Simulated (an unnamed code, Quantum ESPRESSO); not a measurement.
# Band line-up of the Si/ZnS(110) superlattice, 5 + 5 layers, a = 5.351 Å, part 2 of 7

Aim: valence and conduction offsets of the Si/ZnS(110) superlattice, 5 + 5 layers, a = 5.351 Å from the line-up of mean potentials.

Quantum ESPRESSO 7.5; plane-wave DFT, LDA, GBRV ultrasoft pseudopotentials; cross-check by the unnamed code with PAW datasets.

So far. Step 3 (SCF with pw.x of bulk Si): The run needed 7 iterations to bring the estimated error under 1e-07 Ry.

### 4. Band structure of bulk Si

The density is frozen and the levels are solved along a path.

Input file a.bands.in:

```
&control
  prefix = 'a.bands'
  outdir = './out'
  pseudo_dir = './pseudo'
  calculation = 'bands'
/
&system
  ibrav = 0
  nat = 4
  ntyp = 1
  ecutwfc = 40
  ecutrho = 200
  occupations = 'smearing'
  smearing = 'fd'
  degauss = 0.002
  nbnd = 16
/
&electrons
  conv_thr = 1e-07
  mixing_beta = 0.5
  electron_maxstep = 120
/
ATOMIC_SPECIES
  Si  28.0850  si_lda_v1.uspp.F.UPF
CELL_PARAMETERS angstrom
  5.35100000000000 0.00000000000000 0.00000000000000
  0.00000000000000 3.78372838612922 0.00000000000000
  0.00000000000000 0.00000000000000 3.78372838612922
ATOMIC_POSITIONS crystal
  Si  0.000000000000 0.000000000000 0.000000000000
  Si  0.250000000000 0.500000000000 0.000000000000
  Si  0.500000000000 0.500000000000 0.500000000000
  Si  0.750000000000 0.000000000000 0.500000000000
K_POINTS crystal_b
6
  0.0000000000 0.0000000000 0.0000000000 20
  1.0000000000 0.0000000000 0.0000000000 1
  0.0000000000 0.0000000000 0.0000000000 20
  0.5000000000 0.0000000000 0.5000000000 1
  0.0000000000 0.0000000000 0.0000000000 20
  0.0000000000 0.5000000000 0.5000000000 1
```

Run with:

```bash
$ cp -r out/a.save out/a.bands.save
$ cp out/a.xml out/a.bands.xml
$ OMP_NUM_THREADS=1 mpirun -n 4 pw.x -nk 4 -in a.bands.in > a.bands.out
```

The program printed:

```text
[banner, memory and clock lines left out]
Program PWSCF v.7.5 starts

          URL

     Atomic positions and unit cell read from directory:
     ./out/a.bands.save/

     Found identity + (  0.5000 -0.5000 -0.5000) symmetry
     This is a supercell, fractional translations are disabled
     Message from routine setup:
     using ibrav=0 with symmetry is DISCOURAGED, use correct ibrav instead

     G-vector sticks info

     bravais-lattice index     =            0
     lattice parameter (alat)  =      10.1119  a.u.
     unit-cell volume          =     516.9773 (a.u.)^3
     number of atoms/cell      =            4
     number of atomic types    =            1
     number of electrons       =        16.00
     number of Kohn-Sham states=           16
     kinetic-energy cutoff     =      40.0000  Ry
     charge density cutoff     =     200.0000  Ry
     Exchange-correlation= SLA  PZ   NOGX NOGC
                           (   1   1   0   0   0   0   0)

     celldm(1)=  10.111924  celldm(2)=   0.000000  celldm(3)=   0.000000
     celldm(4)=   0.000000  celldm(5)=   0.000000  celldm(6)=   0.000000

     crystal axes: (cart. coord. in units of alat)
               a(1) = (   1.000000   0.000000   0.000000 )
               a(2) = (   0.000000   0.707107   0.000000 )
               a(3) = (   0.000000   0.000000   0.707107 )

     reciprocal axes: (cart. coord. in units 2 pi/alat)
               b(1) = (  1.000000  0.000000  0.000000 )
               b(2) = (  0.000000  1.414214  0.000000 )
               b(3) = (  0.000000  0.000000  1.414214 )

     PseudoPot. # 1 for Si read from file:
     ./pseudo/si_lda_v1.uspp.F.UPF
     Pseudo is Ultrasoft + core correction, Zval =  4.0
     Generated by new atomic code, or converted to UPF format
     Using radial grid of  899 points,  6 beta functions with:
                l(1) =   0
                l(2) =   0
                l(3) =   1
                l(4) =   1
                l(5) =   2
                l(6) =   2
     Q(r) pseudized with  8 coefficients,  rinner =    0.900   0.900   0.900
                                                       0.900   0.900

     atomic species   valence    mass     pseudopotential
     Si                4.00    28.08500     Si( 1.00)

      8 Sym. Ops. (no inversion) found

   Cartesian axes

     site n.     atom                  positions (alat units)
         1        Si     tau(   1) = (   0.0000000   0.0000000   0.0000000  )
         2        Si     tau(   2) = (   0.2500000   0.3535534   0.0000000  )
         3        Si     tau(   3) = (   0.5000000   0.3535534   0.3535534  )
         4        Si     tau(   4) = (   0.7500000   0.0000000   0.3535534  )

     number of k points=    63  Fermi-Dirac smearing, width (Ry)=  0.0020
                       cart. coord. in units 2pi/alat
        k(    1) = (   0.0000000   0.0000000   0.0000000), wk =   0.0317460
        k(    2) = (   0.0500000   0.0000000   0.0000000), wk =   0.0317460
        k(    3) = (   0.1000000   0.0000000   0.0000000), wk =   0.0317460
        k(    4) = (   0.1500000   0.0000000   0.0000000), wk =   0.0317460
        k(    5) = (   0.2000000   0.0000000   0.0000000), wk =   0.0317460
        k(    6) = (   0.2500000   0.0000000   0.0000000), wk =   0.0317460
        k(    7) = (   0.3000000   0.0000000   0.0000000), wk =   0.0317460
        k(    8) = (   0.3500000   0.0000000   0.0000000), wk =   0.0317460
        k(    9) = (   0.4000000   0.0000000   0.0000000), wk =   0.0317460
        k(   10) = (   0.4500000   0.0000000   0.0000000), wk =   0.0317460
        k(   11) = (   0.5000000   0.0000000   0.0000000), wk =   0.0317460
        k(   12) = (   0.5500000   0.0000000   0.0000000), wk =   0.0317460
        k(   13) = (   0.6000000   0.0000000   0.0000000), wk =   0.0317460
        k(   14) = (   0.6500000   0.0000000   0.0000000), wk =   0.0317460
        k(   15) = (   0.7000000   0.0000000   0.0000000), wk =   0.0317460
        k(   16) = (   0.7500000   0.0000000   0.0000000), wk =   0.0317460
        k(   17) = (   0.8000000   0.0000000   0.0000000), wk =   0.0317460
        k(   18) = (   0.8500000   0.0000000   0.0000000), wk =   0.0317460
        k(   19) = (   0.9000000   0.0000000   0.0000000), wk =   0.0317460
        k(   20) = (   0.9500000   0.0000000   0.0000000), wk =   0.0317460
        k(   21) = (   1.0000000   0.0000000   0.0000000), wk =   0.0317460
        k(   22) = (   0.0000000   0.0000000   0.0000000), wk =   0.0317460
        k(   23) = (   0.0250000   0.0000000   0.0353553), wk =   0.0317460
        k(   24) = (   0.0500000   0.0000000   0.0707107), wk =   0.0317460
        k(   25) = (   0.0750000   0.0000000   0.1060660), wk =   0.0317460
        k(   26) = (   0.1000000   0.0000000   0.1414214), wk =   0.0317460
        k(   27) = (   0.1250000   0.0000000   0.1767767), wk =   0.0317460
        k(   28) = (   0.1500000   0.0000000   0.2121320), wk =   0.0317460
        k(   29) = (   0.1750000   0.0000000   0.2474874), wk =   0.0317460
        k(   30) = (   0.2000000   0.0000000   0.2828427), wk =   0.0317460
        k(   31) = (   0.2250000   0.0000000   0.3181981), wk =   0.0317460
        k(   32) = (   0.2500000   0.0000000   0.3535534), wk =   0.0317460
        k(   33) = (   0.2750000   0.0000000   0.3889087), wk =   0.0317460
        k(   34) = (   0.3000000   0.0000000   0.4242641), wk =   0.0317460
        k(   35) = (   0.3250000   0.0000000   0.4596194), wk =   0.0317460
        k(   36) = (   0.3500000   0.0000000   0.4949747), wk =   0.0317460
        k(   37) = (   0.3750000   0.0000000   0.5303301), wk =   0.0317460
        k(   38) = (   0.4000000   0.0000000   0.5656854), wk =   0.0317460
        k(   39) = (   0.4250000   0.0000000   0.6010408), wk =   0.0317460
        k(   40) = (   0.4500000   0.0000000   0.6363961), wk =   0.0317460
        k(   41) = (   0.4750000   0.0000000   0.6717514), wk =   0.0317460
        k(   42) = (   0.5000000   0.0000000   0.7071068), wk =   0.0317460
        k(   43) = (   0.0000000   0.0000000   0.0000000), wk =   0.0317460
        k(   44) = (   0.0000000   0.0353553   0.0353553), wk =   0.0317460
        k(   45) = (   0.0000000   0.0707107   0.0707107), wk =   0.0317460
        k(   46) = (   0.0000000   0.1060660   0.1060660), wk =   0.0317460
        k(   47) = (   0.0000000   0.1414214   0.1414214), wk =   0.0317460
        k(   48) = (   0.0000000   0.1767767   0.1767767), wk =   0.0317460
        k(   49) = (   0.0000000   0.2121320   0.2121320), wk =   0.0317460
        k(   50) = (   0.0000000   0.2474874   0.2474874), wk =   0.0317460
        k(   51) = (   0.0000000   0.2828427   0.2828427), wk =   0.0317460
[...]
-5.6581  -2.2169  -0.6580   3.0339   3.6201   5.3118   6.2698   6.2700
     7.1189   7.9128   9.0835   9.3302   9.3303  11.0393  13.8594  13.8596

          k = 0.1250 0.0000 0.1768 (  2215 PWs)   bands (ev):

    -5.5820  -2.3710  -0.4625   2.8651   3.6830   4.8469   6.1755   6.1756
     7.2018   8.3242   9.0208   9.4671   9.4673  11.4486  13.7242  13.7244

          k = 0.1500 0.0000 0.2121 (  2208 PWs)   bands (ev):

    -5.4895  -2.5130  -0.2886   2.7231   3.7591   4.3663   6.0757   6.0758
     7.3024   8.7798   8.9380   9.6068   9.6070  11.8811  13.6128  13.6130

          k = 0.1750 0.0000 0.2475 (  2207 PWs)   bands (ev):

    -5.3808  -2.6427  -0.1493   2.6287   3.8478   3.8803   5.9745   5.9746
     7.4201   8.8444   9.2702   9.7377   9.7378  12.3219  13.5408  13.5409

          k = 0.2000 0.0000 0.2828 (  2200 PWs)   bands (ev):

    -5.2563  -2.7600  -0.0579   2.6005   3.3955   3.9483   5.8750   5.8752
     7.5538   8.7466   9.7886   9.8488   9.8489  12.7611  13.3696  13.3929

          k = 0.2250 0.0000 0.3182 (  2204 PWs)   bands (ev):

    -5.1166  -2.8651  -0.0222   2.6495   2.9166   4.0598   5.7796   5.7797
     7.7021   8.6489   9.9317   9.9318  10.3282  12.8633  12.8959  13.1900

          k = 0.2500 0.0000 0.3536 (  2197 PWs)   bands (ev):

    -4.9623  -2.9582  -0.0397   2.4470   2.7755   4.1810   5.6898   5.6900
     7.8632   8.5546   9.9822   9.9823  10.8774  12.3524  12.4409  13.5955

          k = 0.2750 0.0000 0.3889 (  2197 PWs)   bands (ev):

    -4.7945  -3.0396  -0.0991   1.9900   2.9680   4.3102   5.6069   5.6070
     8.0340   8.4657  10.0011  10.0013  11.3604  11.9366  12.0075  13.8552

          k = 0.3000 0.0000 0.4243 (  2202 PWs)   bands (ev):

    -4.6145  -3.1097  -0.1852   1.5484   3.2121   4.4454   5.5316   5.5317
     8.2099   8.3837   9.9936   9.9937  11.2174  11.5985  12.1766  14.0970

          k = 0.3250 0.0000 0.4596 (  2198 PWs)   bands (ev):

    -4.4243  -3.1693  -0.2842   1.1252   3.4932   4.5840   5.4644   5.4646
     8.3098   8.3831   9.9671   9.9672  10.7783  11.2173  12.7446  14.3078

          k = 0.3500 0.0000 0.4950 (  2204 PWs)   bands (ev):

    -4.2266  -3.2188  -0.3855   0.7243   3.7986   4.7224   5.4059   5.4060
     8.2448   8.5384   9.9292   9.9294  10.3511  10.8678  13.3347  14.3048

          k = 0.3750 0.0000 0.5303 (  2204 PWs)   bands (ev):

    -4.0258  -3.2590  -0.4811   0.3504   4.1163   4.8561   5.3561   5.3563
     8.1891   8.6447   9.8870   9.8871   9.9876  10.5549  13.8901  14.2555

          k = 0.4000 0.0000 0.5657 (  2212 PWs)   bands (ev):

    -3.8284  -3.2905  -0.5656   0.0108   4.4336   4.9799   5.3153   5.3155
     8.1432   8.6446   9.7493   9.8459   9.8460  10.2843  14.1953  14.2791

          k = 0.4250 0.0000 0.6010 (  2216 PWs)   bands (ev):

    -3.6444  -3.3142  -0.6348  -0.2841   4.7339   5.0871   5.2836   5.2837
     8.1072   8.5046   9.6741   9.8101   9.8102  10.0626  14.1402  14.3252

          k = 0.4500 0.0000 0.6364 (  2209 PWs)   bands (ev):

    -3.4890  -3.3306  -0.6862  -0.5190   4.9928   5.1708   5.2609   5.2610
     8.0815   8.2978   9.6987   9.7825   9.7826   9.8970  14.0975  14.2073

          k = 0.4750 0.0000 0.6718 (  2207 PWs)   bands (ev):

    -3.3820  -3.3402  -0.7177  -0.6737   5.1755   5.2244   5.2472   5.2474
     8.0660   8.1267   9.7412   9.7652   9.7654   9.7943  14.0707  14.1013

          k = 0.5000 0.0000 0.7071 (  2208 PWs)   bands (ev):

    -3.3434  -3.3434  -0.7283  -0.7283   5.2427   5.2427   5.2428   5.2428
     8.0608   8.0608   9.7593   9.7594   9.7595   9.7595  14.0616  14.0617

          k = 0.0000 0.0000 0.0000 (  2173 PWs)   bands (ev):

    -5.7940  -1.4892  -1.4892   3.5069   3.5069   6.4782   6.4784   6.4784
     7.0029   7.0029   9.0245   9.0248   9.0248  10.1736  14.2470  14.2472

          k = 0.0000 0.0354 0.0354 (  2193 PWs)   bands (ev):

    -5.7827  -1.4850  -1.4850   3.4699   3.4699   6.4071   6.4279   6.4281
     7.0679   7.0679   8.9951   9.0885   9.0887  10.2432  14.1503  14.2595

          k = 0.0000 0.0707 0.0707 (  2201 PWs)   bands (ev):

    -5.7486  -1.4729  -1.4729   3.3678   3.3678   6.2085   6.2908   6.2910
     7.2541   7.2541   8.9097   9.2669   9.2670  10.4327  13.8930  14.2968

          k = 0.0000 0.1061 0.1061 (  2213 PWs)   bands (ev):

    -5.6918  -1.4537  -1.4537   3.2216   3.2216   5.9157   6.0955   6.0956
     7.5412   7.5412   8.7783   9.5306   9.5308  10.6938  13.5505  14.3590

          k = 0.0000 0.1414 0.1414 (  2220 PWs)   bands (ev):

    -5.6125  -1.4288  -1.4288   3.0540   3.0540   5.5605   5.8684   5.8685
     7.9072   7.9072   8.6135   9.8530   9.8532  10.9548  13.2160  14.4460

          k = 0.0000 0.1768 0.1768 (  2222 PWs)   bands (ev):

    -5.5107  -1.4004  -1.4004   2.8845   2.8845   5.1658   5.6276   5.6277
     8.3336   8.3336   8.4274  10.2155  10.2156  11.1025  13.0156  14.4407

          k = 0.0000 0.2121 0.2121 (  2216 PWs)   bands (ev):

    -5.3865  -1.3710  -1.3710   2.7278   2.7278   4.7461   5.3847   5.3848
     8.2309   8.8065   8.8065  10.6060  10.6060  11.0166  13.0773  13.7689

          k = 0.0000 0.2475 0.2475 (  2196 PWs)   bands (ev):

    -5.2402  -1.3435  -1.3435   2.5949   2.5949   4.3102   5.1468   5.1469
     8.0325   9.3143   9.3143  10.7235  11.0168  11.0168  13.1074  13.1074

          k = 0.0000 0.2828 0.2828 (  2214 PWs)   bands (ev):

    -5.0719  -1.3211  -1.3211   2.4941   2.4941   3.8637   4.9185   4.9186
     7.8389   9.8436   9.8436  10.3347  11.4428  11.4428  12.4691  12.4691

          k = 0.0000 0.3182 0.3182 (  2210 PWs)   bands (ev):

    -4.8819  -1.3064  -1.3064   2.4311   2.4311   3.4102   4.7029   4.7029
     7.6550   9.9192  10.3607  10.3607  11.8805  11.8806  11.8869  11.8869

          k = 0.0000 0.3536 0.3536 (  2218 PWs)   bands (ev):

    -4.6706  -1.3012  -1.3012   2.4097   2.4097   2.9522   4.5021   4.5021
     7.4849   9.5079  10.6666  10.6666  11.5594  11.5594  12.3277  12.3277

          k = 0.0000 0.3889 0.3889 (  2206 PWs)   bands (ev):

    -4.4381  -1.3063  -1.3063   2.4311   2.4311   2.4918   4.3175   4.3176
     7.3315   9.1156  10.3608  10.3608  11.8868  11.8868  12.7825  12.7825

          k = 0.0000 0.4243 0.4243 (  2202 PWs)   bands (ev):

    -4.1851  -1.3211  -1.3211   2.0306   2.4940   2.4940   4.1504   4.1504
     7.1974   8.7498   9.8437   9.8437  12.4690  12.4690  13.2439  13.2439

          k = 0.0000 0.4596 0.4596 (  2204 PWs)   bands (ev):

    -3.9119  -1.3435  -1.3435   1.5702   2.5949   2.5949   4.0015   4.0015
     7.0844   8.4147   9.3144   9.3144  13.1073  13.1073  13.7112  13.7112

          k = 0.0000 0.4950 0.4950 (  2204 PWs)   bands (ev):

    -3.6190  -1.3709  -1.3709   1.1124   2.7278   2.7278   3.8714   3.8714
     6.9942   8.1123   8.8065   8.8065  13.7688  13.7688  14.1840  14.1840

          k = 0.0000 0.5303 0.5303 (  2202 PWs)   bands (ev):

    -3.3071  -1.4004  -1.4004   0.6588   2.8845   2.8845   3.7606   3.7607
     6.9282   7.8438   8.3337   8.3337  14.4406  14.4406  14.6619  14.6619

          k = 0.0000 0.5657 0.5657 (  2208 PWs)   bands (ev):

    -2.9768  -1.4288  -1.4288   0.2110   3.0540   3.0540   3.6696   3.6696
     6.8878   7.6093   7.9073   7.9073  15.1107  15.1107  15.1442  15.1442

          k = 0.0000 0.6010 0.6010 (  2216 PWs)   bands (ev):

    -2.6289  -1.4536  -1.4536  -0.2293   3.2215   3.2215   3.5985   3.5985
     6.8740   7.4086   7.5414   7.5414  15.6290  15.6290  15.7584  15.7584

          k = 0.0000 0.6364 0.6364 (  2216 PWs)   bands (ev):

    -2.2644  -1.4729  -1.4729  -0.6604   3.3678   3.3678   3.5476   3.5476
     6.8879   7.2412   7.2542   7.2542  16.1108  16.1108  16.3344  16.3344

          k = 0.0000 0.6718 0.6718 (  2212 PWs)   bands (ev):

    -1.8841  -1.4850  -1.4850  -1.0808   3.4698   3.4698   3.5170   3.5170
     6.9306   7.0680   7.0680   7.1063  16.5664  16.5664  16.7195  16.7195

          k = 0.0000 0.7071 0.7071 (  2212 PWs)   bands (ev):

    -1.4892  -1.4892  -1.4892  -1.4892   3.5068   3.5068   3.5068   3.5068
     7.0031   7.0031   7.0031   7.0031  16.8328  16.8328  16.8328  16.8328

     XML data file, pseudopotentials, collected wavefunctions

```

Numbers from this step:

- valence top, on the run's zero: 6.478 eV
- conduction bottom, on the run's zero: 6.874 eV
- gap by band count: 0.3955 eV

Band numbers count within the set of bands kept for display; the cell holds two formula units, so the X point along 001 folds onto the zone centre. The electronic bands at the labelled points (eV, zero at the Fermi level, which the smearing puts inside the gap; v1 is the highest filled band, c1 the lowest empty one):

| point | v4 | v3 | v2 | v1 | c1 | c2 | c3 | c4 |
| --- | --- | --- | --- | --- | --- | --- | --- | --- |
| L | -1.44 | -1.44 | -1.44 | -1.44 | 1.38 | 1.38 | 3.08 | 3.08 |
| Γ | -3.17 | -0.20 | -0.20 | -0.20 | 0.32 | 0.32 | 2.34 | 2.34 |
| X | -3.17 | -3.17 | -3.17 | -3.17 | 0.32 | 0.32 | 0.32 | 0.32 |

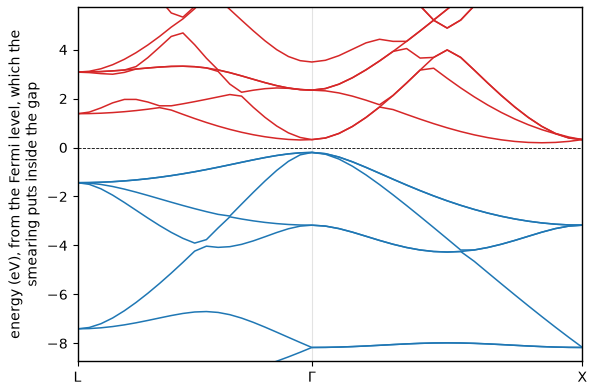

Electronic bands along the path; lines of filled and empty bands in two colours.

### 5. Potential by pp.x of bulk Si

plot_num = 11 writes the bare and Hartree potential, whose mean serves as the common reference.

Input file a.pot.in:

```
&inputpp
  prefix = 'a'
  outdir = './out'
  filplot = 'a.pot.dat'
  plot_num = 11
/
```

Run with:

```bash
$ OMP_NUM_THREADS=1 mpirun -n 4 pp.x -in a.pot.in > a.pot.out
```

The program printed:

```text
[banner, memory and clock lines left out]
Program POST-PROC v.7.5 starts

          URL

     ./out/a.save/

     IMPORTANT: XC functional enforced from input :
     Exchange-correlation= PZ
                           (   1   1   0   0   0   0   0)
     Any further DFT definition will be discarded
     Please, verify this is what you really want

     Calling punch_plot, plot_num =  11
     Writing data to file  a.pot.dat
     Message from routine chdens:
     namelist plot not found or invalid, exiting
```

Electrostatic potential energy of an electron; zero at the Fermi level, which the smearing puts inside the gap. The potential energy, planar mean by z:

| z (Å) | potential energy, planar mean (eV) |
| --- | --- |
| 0.00 | -9.88 |
| 0.32 | -7.61 |
| 0.53 | -4.51 |
| 0.84 | -1.24 |
| 1.16 | -1.92 |
| 1.37 | -4.51 |
| 1.68 | -8.83 |
| 2.00 | -9.61 |
| 2.31 | -6.10 |
| 2.52 | -3.06 |
| 2.84 | -1.02 |
| 3.15 | -3.06 |
| 3.36 | -6.10 |
| 3.68 | -9.61 |

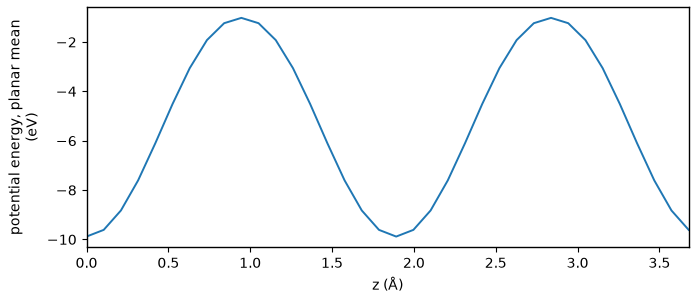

Potential energy, planar mean, plotted against z.

### 6. Planar and running averages of bulk Si

average.x takes the planar mean and smooths it over a window of one repeat.

Input file a.avg.in:

```
1
a.pot.dat
1.0
40
3
7.1502103798
```

Run with:

```bash
$ OMP_NUM_THREADS=1 average.x < a.avg.in > a.avg.out
```

The program printed:

```text
[banner, memory and clock lines left out]
Program AVERAGE v.7.5 starts

          URL

     Reading header from file  a.pot.dat
     Reading data from file  a.pot.dat
     Output written to file avg.dat

[...]
```

Read from the output:

- average.x's running mean over the crystal, on the run's own zero: 1.310 eV
- mean potential by an exact Fourier window over the crystal, on the run's own zero: 1.310 eV

Electrostatic potential energy of an electron; zero at the Fermi level, which the smearing puts inside the gap; window 3.7837 Å. The potential energy, running mean stays at -5.37 eV for z from 0 to 3.69 Å.

(Continued in part 3 of 7.)

[Logs are printed without paths, hosts, clocks, repeated set-up lines and the standing remarks that a program may print on its own settings, such as how far it seeks lower states.]

[Hosts, paths, dates, database ids (printed as entryN), source tags and the programs' standing remarks are cut or masked in the printed files.]

[Maps of the electrostatic potential energy from the unnamed code leave out the sawtooth potential of an applied field or a dipole correction, so their vacuum need not be flat; planar profiles and work functions include it.]
